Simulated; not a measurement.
# Two runs on CH6S2Si

System: CH6S2Si.
Method of run A: RKS PBE0-D4/def2-TZVPP.

The geometry comes from this level: PBE0-D4/def2-TZVP. Text and figures count atoms from 1; the logs count them from 0 in places.

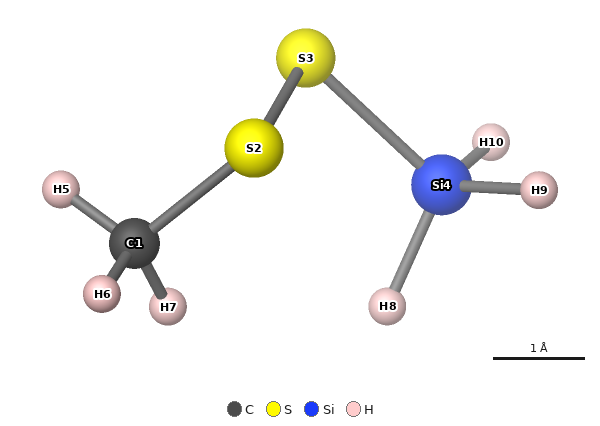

**Figure 1.** The input geometry (ball-and-stick view, seen at a tilt; atoms are numbered from 1 in the order of the input). Bond lengths as drawn: C–H 1.09 Å, C–S 1.80 Å, H–Si 1.48 to 1.49 Å, S–S 2.06 Å and S–Si 2.14 Å.

Input file, run A:
```yaml
crystal:
  periodic: [false, false, false]
  atoms:
    - {symbol: C, position_ang: [-0.839360, 1.368107, -1.052661]}
    - {symbol: S, position_ang: [0.387960, 1.522382, 0.255305]}
    - {symbol: S, position_ang: [1.678268, -0.021897, -0.185451]}
    - {symbol: Si, position_ang: [0.697469, -1.489465, 1.025648]}
    - {symbol: H, position_ang: [-0.379063, 1.495754, -2.031622]}
    - {symbol: H, position_ang: [-1.559829, 2.171889, -0.883225]}
    - {symbol: H, position_ang: [-1.352609, 0.408400, -0.996118]}
    - {symbol: H, position_ang: [-0.715566, -1.639025, 0.593739]}
    - {symbol: H, position_ang: [0.742607, -1.095751, 2.454171]}
    - {symbol: H, position_ang: [1.423324, -2.771695, 0.823013]}
basis:
  gaussian: {orbitals: def2-TZVPP}
hamiltonian: {xc: pbe0, dispersion: d4}
output: {orbitals: {seedname: orbitals}}
```

Hardware: 2 CPU threads, shared host.

Output (run A):
```
Functional definition: PBE0
  parameter a = 0.25
  parameter kappa = 0.804
  parameter beta = 0.06672455060314922
  exchange = (1 - a)*pbe_x(kappa = kappa, mu = beta*pi^2/3) + a*exact_x
  correlation = pbe_c(beta = beta)
1455 factors; their error is unknown
mean field evaluation 1: about -30669.0135 eV, gradient 4.2e1 eV
mean field evaluation 2: about -30667.1324 eV, gradient 4.8e1 eV
mean field evaluation 4: about -30673.0029 eV, gradient 2.1e0 eV
mean field evaluation 8: about -30673.0147 eV, gradient 4.0e-2 eV
mean field evaluation 16: about -30673.0436 eV, gradient 6.0e-5 eV
mean field -30673.04359259 eV, -1127.2135610922 hartree, gradient 6.0e-5 eV, S^2 0.000000; 0 other end points of the search recorded, 0 dependent functions left out
reference -30673.04362452 eV, -1127.2135622654 hartree; 29, 29 occupied and 212, 212 virtual orbitals, 1455 factors
Total energy: -30673.27143896 eV, -1127.2219342915 hartree
```

The input of run B differs as follows (lines with − go, lines with + come):
```diff
-  gaussian: {orbitals: def2-TZVPP}
+  gaussian: {orbitals: def2-SVP}
```

Predict how the results change.

The total energy of run B is 270.7 kcal/mol higher, which measures the change of settings and not a stability. The LUMO goes from −0.84 to −0.61 eV. The basis functions go from 241 to 98.

Output (run B):
```
Functional definition: PBE0
  parameter a = 0.25
  parameter kappa = 0.804
  parameter beta = 0.06672455060314922
  exchange = (1 - a)*pbe_x(kappa = kappa, mu = beta*pi^2/3) + a*exact_x
  correlation = pbe_c(beta = beta)
940 factors; integrals over basis functions are off by at most 1.4e-3 eV
mean field evaluation 1: about -30658.3739 eV, gradient 3.4e1 eV
mean field evaluation 2: about -30657.3052 eV, gradient 3.8e1 eV
mean field evaluation 4: about -30661.1953 eV, gradient 1.0e0 eV
mean field evaluation 8: about -30661.3034 eV, gradient 1.6e-1 eV
mean field evaluation 16: about -30661.3035 eV, gradient 1.9e-5 eV
mean field -30661.30347272 eV, -1126.7821196445 hartree, gradient 1.9e-5 eV, S^2 0.000000; 0 other end points of the search recorded, 0 dependent functions left out
reference -30661.30349864 eV, -1126.7821205969 hartree; 29, 29 occupied and 69, 69 virtual orbitals, 940 factors
Total energy: -30661.53131307 eV, -1126.7904926231 hartree
```

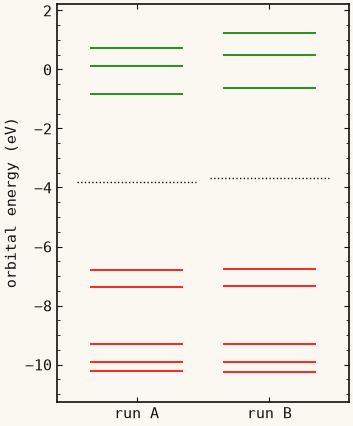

**Figure 2.** The five highest filled and three lowest empty orbital energies of the two runs; the dotted lines part filled from empty levels. The HOMO–LUMO gap is 5.95 eV in run A and 6.15 eV in run B.

The two runs side by side:

| quantity | run A | run B |
| --- | --- | --- |
| outcome | converged | converged |
| total energy (hartree) | −1127.221934 | −1126.790493 |
| HOMO (eV) | −6.79 | −6.77 |
| LUMO (eV) | −0.84 | −0.61 |
| basis functions | 241 | 98 |
| wall time (shared host) | 4.7 s | 2.3 s |
